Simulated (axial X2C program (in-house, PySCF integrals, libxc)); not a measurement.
Relativistic diatomic calculation, with input and output: OsBe

OsBe, single determinant with Ω = 2. Computed at this level: PBE0, two-component X2C with atomic mean-field Coulomb and Gaunt terms, Os dyall-cv3z, Be dyall-cv3z (cores contracted) (axial X2C program (in-house, PySCF integrals, libxc)).

The input:
```
{"zs": [76, 4], "q": 0, "bas": ["dyall-cv3z", "dyall-cv3z"], "levels": ["PBE0", "HF", "BLYP"], "cc": true, "r0": 2.31, "thr": -2.0, "nmax": 90, "npts": 10, "nst": 2, "ntry": 6}
```

The line is the task of a batch: nuclear charges, charge, bases, the levels to run, a first guess of the distance and further settings. This report covers PBE0 with spin-orbit coupling. The log is that of the reference distance 2.089 Å, started from orbitals converged before.

Launched within a batch (the task file carries these settings):
```bash
python <driver script> task.json out
```

The program's output:
```
two-component X2C + atomic mean field  PBE0
basis functions 232  fitting functions 1130  grid points 5080
iter        total energy     max residual
   1     -17270.107709265     9.40e-06
   2     -17270.107709266     1.84e-05
converged
one-electron -23823.11441686  Coulomb 6838.83250754  exact exchange -85.50137640  xc functional -261.93324570  nuclear repulsion 77.00807665  atomic mean-field constant -15.39925449
```

The points of the curve:

| R (Å) | E (hartree) | dipole (D; origin at the first atom, positive when the second is positive) | highest filled (eV) | lowest empty (eV) |
| --- | --- | --- | --- | --- |
| 1.964 | −17270.104043 | −1.49 | −4.94 | −2.82 |
| 2.026 | −17270.106934 | −1.42 | −5.01 | −2.72 |
| 2.089 | −17270.107709 | −1.33 | −5.07 | −2.63 |
| 2.162 | −17270.106578 | −1.21 | −5.15 | −2.55 |
| 2.235 | −17270.103788 | −1.08 | −5.23 | −2.50 |

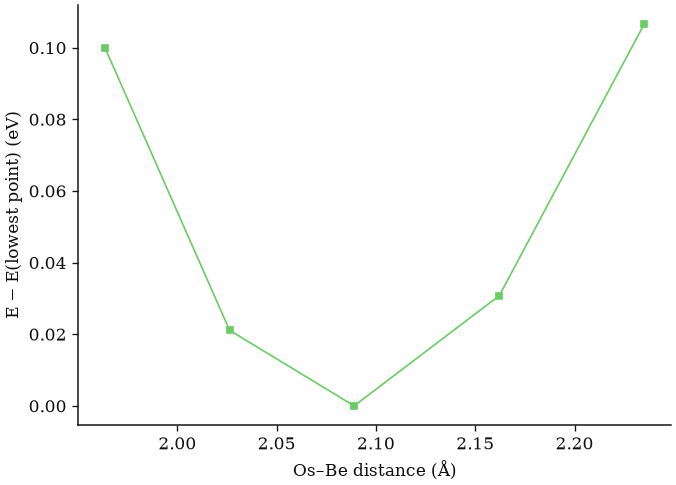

*Energy at 5 bond lengths, for one set of occupations held fixed; the line joins the points.*

A polynomial of degree 3 through 5 points gives rₑ = 2.085 Å, ωₑ = 602.8 cm⁻¹ and Bₑ = 0.4506 cm⁻¹. The minimum lies 1.82 eV below Os + Be, each computed as one determinant at the same level.

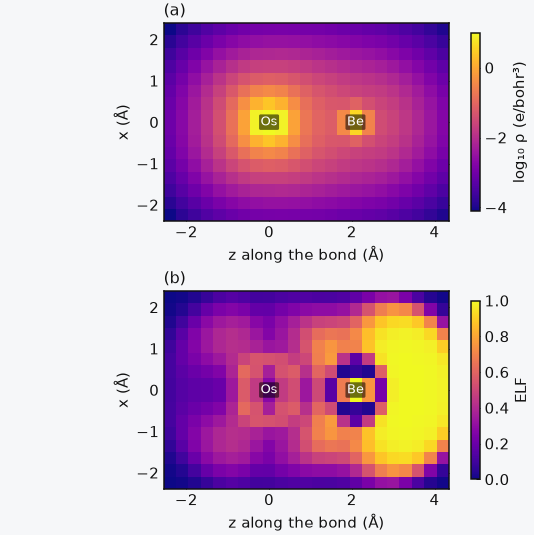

*(a) electron density on a logarithmic scale; (b) electron localisation function, in a plane that holds the axis, at 2.09 Å, on points 0.3 Å apart (one half computed, the other mirrored); the structure near the nuclei is finer than these points.*

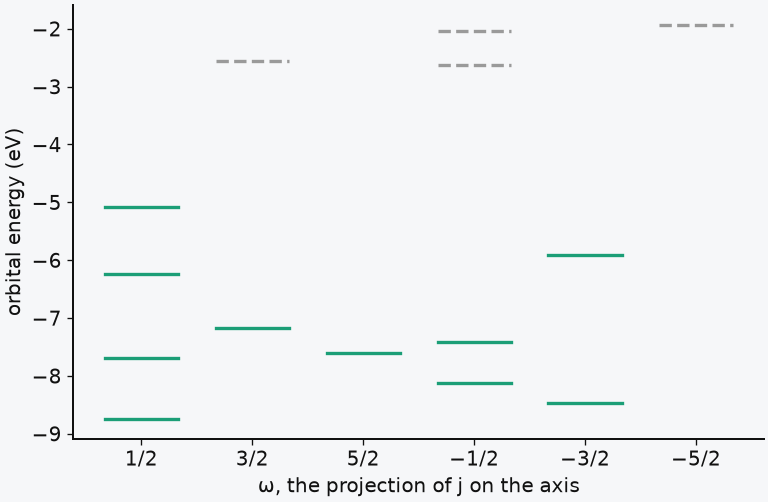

*Orbital energies near the frontier at 2.09 Å, filled (solid) and empty (dashed).*

The highest filled spinor (1/2; 40 % Be p, 25 % Be s) lies at −5.07 eV, the lowest empty one (−1/2; 56 % Os d, 29 % Os s) at −2.63 eV.

Results in brief:

- outcome: converged
- bond length rₑ: 2.085 Å
- ωₑ: 602.8 cm⁻¹
- energy at the minimum: −17270.10772 hartree
- depth below the fragments: 1.82 eV
- hardware: 1 thread of Intel Xeon (Granite Rapids), 360 GiB of memory available, shared host
- wall time: 9 s
- peak memory: 0.73 GiB

Notes:

Limits: 5 of the 10 points asked for were kept.
